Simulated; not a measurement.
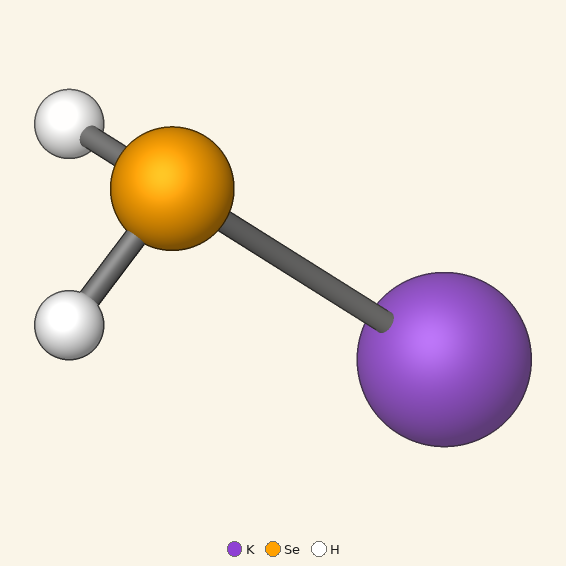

The species has charge +1 and is a spin singlet. The geometry was computed by an optimisation with PBE0-D4/def2-TZVP. Level of theory: RKS PBE0-D4/def2-TZVPPD.

> Give the HOMO–LUMO gap at this level.

6.51 eV.

> Estimate the HOMO energy (Kohn–Sham orbital).

−11.54 eV.

Run time: the PBE0-D4/def2-TZVPPD run behind this (4 atoms in its input) took 2 s of wall time on 2 threads of Arm Neoverse V1. The host was shared, and the program was a development build.
